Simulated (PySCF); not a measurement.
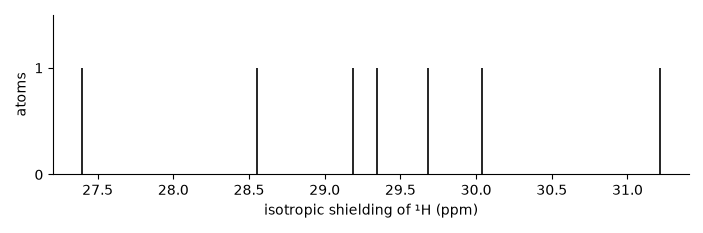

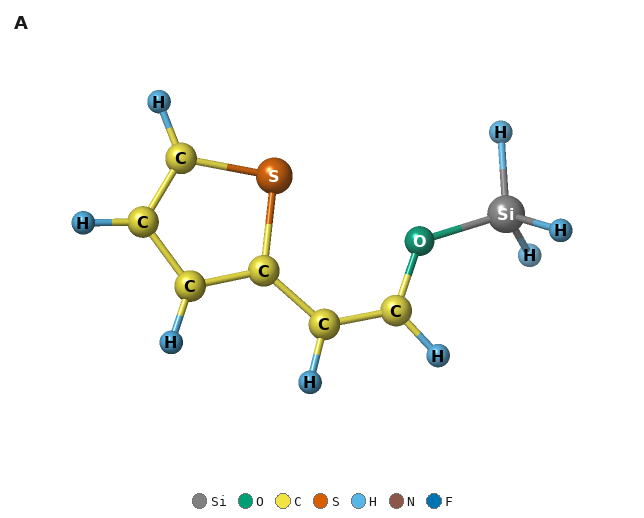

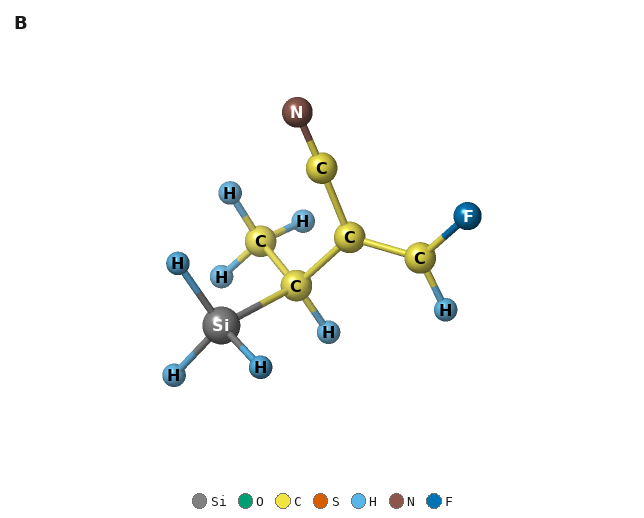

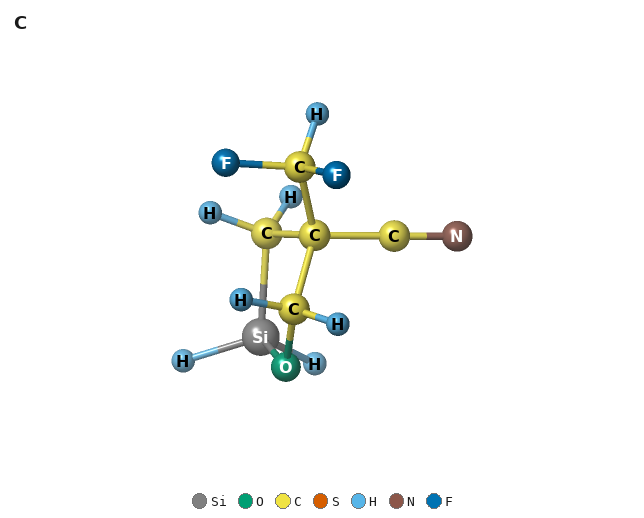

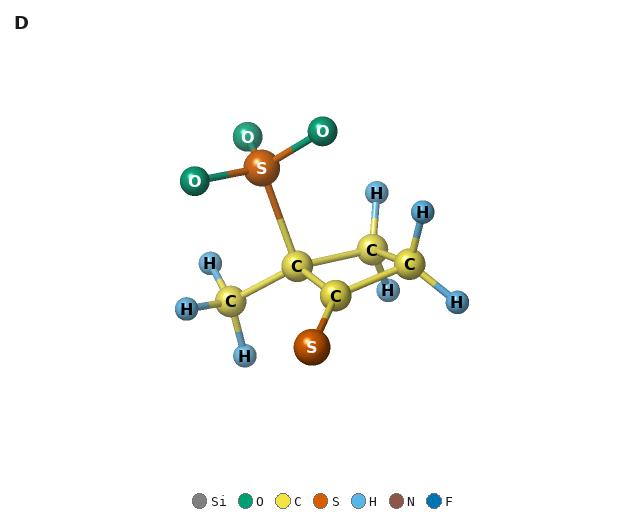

The sticks are computed shieldings of one of the molecules, for one fixed geometry (GFN2-xTB) with near-equal lines merged to their mean. Low shielding means a high chemical shift. Method: GIAO PBE0/pcSseg-1 NMR shielding, non-relativistic, gas phase (PySCF 2.14.0).

Which molecule gives this pattern?

D, `C[C@]1(S(=O)(=O)[O-])CCC1=S`. Its 7 H atoms give lines at 27.40, 28.56, 29.18, 29.35, 29.68, 30.04, 31.21 ppm.

The geometry is semi-empirical. Around Si such bond lengths and angles can be off by a tenth of an ångström or more and by several degrees, and values that hang on the shape move with them.

Timing: 4 timed runs behind this (PBE0/pcSseg-1 NMR shielding; inputs of 16 to 17 atoms) needed 30 to 83 s of wall time each, on one thread of Arm Neoverse N1 or Arm Neoverse V1. The hosts were shared, so the times are rough.
